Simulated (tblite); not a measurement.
# MnH12O6 (charge +3): energy and gradient calculation

- system: MnH12O6, charge +3, multiplicity 5
- method: GFN2-xTB, R-SCC (tblite 0.8.0)

The geometry comes from this level: GFN2-xTB.

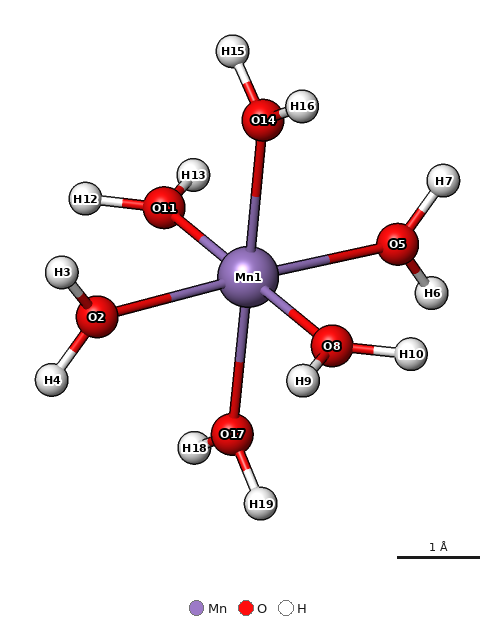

The input geometry (ball-and-stick view, seen at a tilt; atoms are numbered from 1 in the order of the input). Sticks mark near contacts. Bond lengths as drawn: H–O 0.97 to 0.98 Å and Mn–O 1.93 to 2.23 Å.

Summary

```json
{"quantity": "outcome", "value": "converged"}
{"quantity": "total energy", "value": "−31.716845 hartree"}
{"quantity": "basis functions", "value": "45"}
{"quantity": "largest force", "value": "0.326 eV/Å"}
{"quantity": "hardware", "value": "1 thread of Intel Xeon, 189 GiB of memory available, shared host"}
{"quantity": "peak memory", "value": "0.11 GiB"}
```

Notes

Settings noted for this run: accuracy. Also noted for this run: no spin polarisation.

The input (xtb_job.py)
```python
import json
import numpy as np
from tblite.interface import Calculator
from tblite.interface import symbols_to_numbers

symbols = list(map(str, np.loadtxt("molecule.xyz", skiprows=2, usecols=0, dtype=str, ndmin=1)))
numbers = np.array(symbols_to_numbers(symbols))
positions = np.loadtxt("molecule.xyz", skiprows=2, usecols=(1, 2, 3), ndmin=2) / 0.5291772

calc = Calculator("GFN2-xTB", numbers, positions, charge=3, uhf=4)
calc.set("accuracy", 0.1)
wfn = calc.singlepoint()

print(f"Energy: {wfn.get('energy') * 27.211386:.8f} eV")
eps = np.atleast_2d(wfn.get("orbital-energies")) * 27.211386
occ = np.atleast_2d(wfn.get("orbital-occupations"))
filled = occ.sum(axis=0) if eps.shape[0] == 1 else occ[0]
homo = np.nonzero(filled > 0.5)[0].max()
print(f"HOMO {eps[0, homo]:.4f} eV")
if homo + 1 < eps.shape[1]:
    print(f"LUMO {eps[0, homo + 1]:.4f} eV, gap {eps[0, homo + 1] - eps[0, homo]:.4f} eV")
mu = wfn.get("dipole") * 2.541746
print(f"Dipole moment: {np.linalg.norm(mu):.4f} D, components " + " ".join(f"{c:.4f}" for c in mu))
q = wfn.get("charges")
g = wfn.get("gradient")
print("atom     charge      dE/dx        dE/dy        dE/dz   (Eh/bohr)")
for i, s in enumerate(symbols):
    print(f"{s:<2}{i + 1:<3} {q[i]:9.4f} {g[i, 0]:12.7f} {g[i, 1]:12.7f} {g[i, 2]:12.7f}")
print(f"gradient norm {np.linalg.norm(g):.6f} Eh/bohr")
out = {k: np.asarray(wfn.get(k)).tolist() for k in ("energy", "gradient", "charges", "dipole", "orbital-energies", "orbital-occupations")}
out.update(symbols=symbols, positions=(positions * 0.529177210903).tolist())
json.dump(out, open("results.json", "w"))
```

File molecule.xyz
```
19
[Mn(H2O)6]3+
Mn     0.002020     0.022770    -0.005030
O      0.050430     0.191140     2.213500
H     -0.001490     1.003930     2.732680
H      0.068900    -0.539880     2.844600
O     -0.057280    -0.260450    -2.213800
H      0.038670    -1.096990    -2.687100
H     -0.135340     0.428000    -2.886390
O      1.921950     0.178110    -0.038690
H      2.501660     0.277250     0.739870
H      2.508120     0.161390    -0.818270
O     -1.917000    -0.129000     0.029840
H     -2.506590    -0.103060     0.807020
H     -2.490550    -0.256030    -0.749120
O     -0.171120     2.213490    -0.214750
H     -0.986190     2.731190    -0.247210
H      0.552060     2.847380    -0.305980
O      0.176580    -2.173780     0.221060
H     -0.547290    -2.808770     0.294950
H      0.992450    -2.686700     0.282840
```

Launched with:
```bash
python xtb_job.py
```

What the program printed
```
------------------------------------------------------------
  cycle        total energy    energy error   density error
------------------------------------------------------------
      1     -31.43759754898  -3.1627661E+01   2.8701202E-01
      2     -31.66240624791  -2.2480870E-01   1.2224224E-01
      3     -31.71165553844  -4.9249291E-02   4.2911096E-02
      4     -31.71655898930  -4.9034509E-03   2.0614641E-02
      5     -31.71677057528  -2.1158598E-04   7.8145871E-03
      6     -31.71683864319  -6.8067910E-05   1.1776857E-03
      7     -31.71684367456  -5.0313744E-06   6.6757692E-04
      8     -31.71684434558  -6.7101741E-07   2.9935556E-04
      9     -31.71684453127  -1.8569490E-07   4.9356616E-05
     10     -31.71684453750  -6.2290972E-09   1.4082837E-05
     11     -31.71684453780  -2.9901770E-10   6.1873022E-06
     12     -31.71684453783  -2.8130387E-11   4.2112922E-06
     13     -31.71684453785  -2.1429969E-11   3.0276488E-06
     14     -31.71684453794  -8.5552898E-11   2.4343921E-07
------------------------------------------------------------

 total:                                   0.014 sec
Energy: -863.05929942 eV
HOMO -22.7921 eV
LUMO -21.6184 eV, gap 1.1738 eV
Dipole moment: 0.0844 D, components -0.0156 0.0820 -0.0124
atom     charge      dE/dx        dE/dy        dE/dz   (Eh/bohr)
Mn1      0.8948   -0.0001201   -0.0003537    0.0001526
O 2     -0.4908    0.0004792    0.0005936    0.0061172
H 3      0.3993   -0.0000230   -0.0028789   -0.0051752
H 4      0.3989   -0.0003472    0.0018285   -0.0055898
O 5     -0.4910   -0.0004059   -0.0006923   -0.0062811
H 6      0.3990   -0.0001385    0.0030857    0.0049162
H 7      0.3990    0.0003224   -0.0019956    0.0056684
O 8     -0.4229    0.0000700    0.0002089   -0.0000648
H 9      0.4281   -0.0049102   -0.0006766   -0.0022215
H 10     0.4281   -0.0047171   -0.0002356    0.0025203
O 11    -0.4229    0.0001231   -0.0000103   -0.0000227
H 12     0.4282    0.0046013    0.0000605   -0.0022016
H 13     0.4280    0.0051271    0.0006166    0.0021893
O 14    -0.4827   -0.0002807    0.0058668   -0.0004171
H 15     0.3987    0.0024788   -0.0050794    0.0003995
H 16     0.3988   -0.0017632   -0.0054403    0.0005297
O 17    -0.4861    0.0004261   -0.0056714    0.0003967
H 18     0.3978    0.0016785    0.0055341   -0.0004536
H 19     0.3978   -0.0026006    0.0052392   -0.0004624
gradient norm 0.023109 Eh/bohr
```

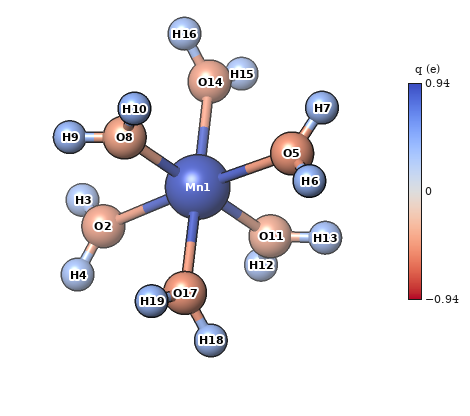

Mulliken charges, as the colour of each atom (ball-and-stick view, seen at a tilt; atoms are numbered from 1 in the order of the input). By element: Mn +0.89, O −0.49 to −0.42 and H +0.40 to +0.43 e.

Timing: the tblite run behind this (19 atoms in its input) took 0.23 s of wall time on one thread of Intel Xeon. The machine was shared, so the time is rough.
